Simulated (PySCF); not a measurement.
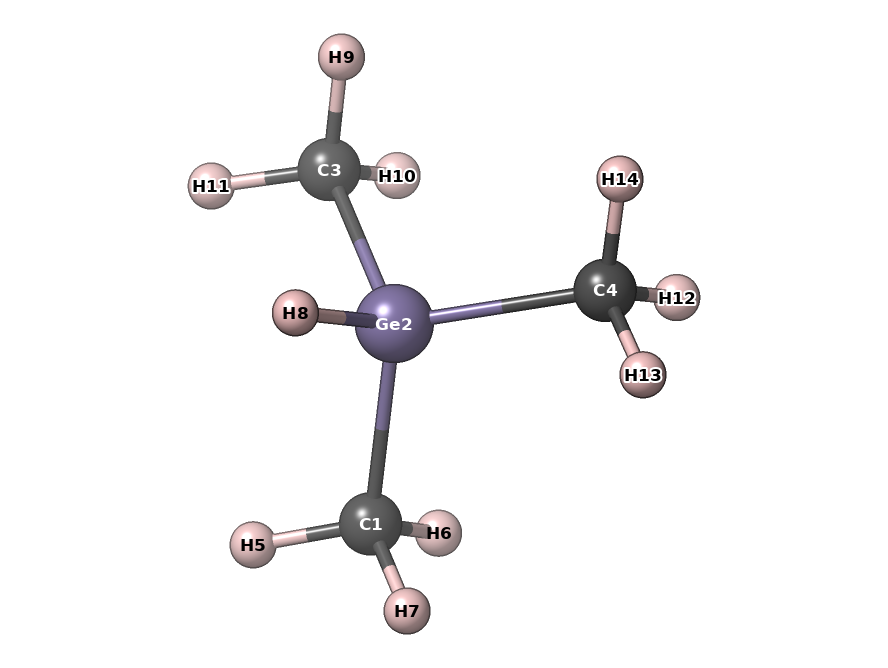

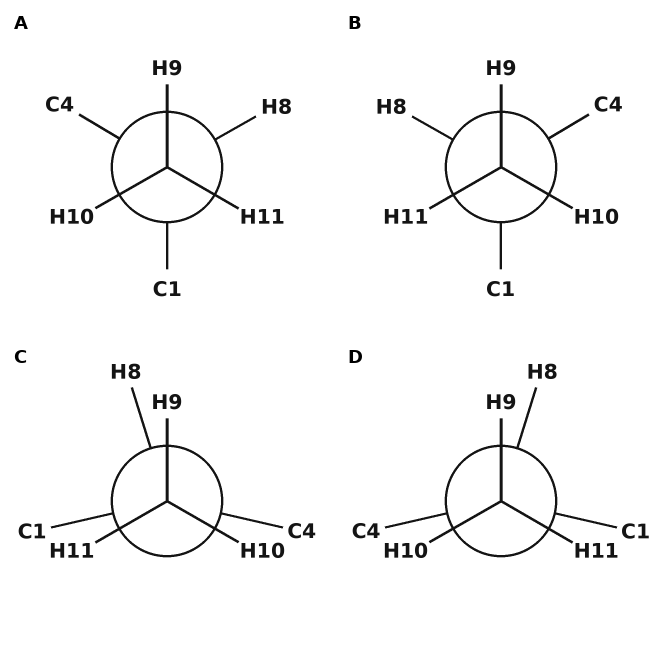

Distant atoms are faded towards the background colour. Bonds that would overlap in a projection are set slightly apart. The computed structure is the end point of a PBE0-D3(BJ)/def2-TZVP optimisation. No frequency run is at hand to confirm it as a minimum.

Question: Which Newman projection shows the view along C3–Ge2, with C3 in front?

Answer: A. The torsion angle H9–C3–Ge2–C1 is 180°, antiperiplanar (anti).

The PBE0-D3(BJ)/def2-TZVP geometry optimisation behind this (14 atoms in its input) took 2.1 min of wall time on one thread of Intel Xeon Platinum 8488C, with a peak memory of 0.99 GiB. The host was shared, so the time is rough.
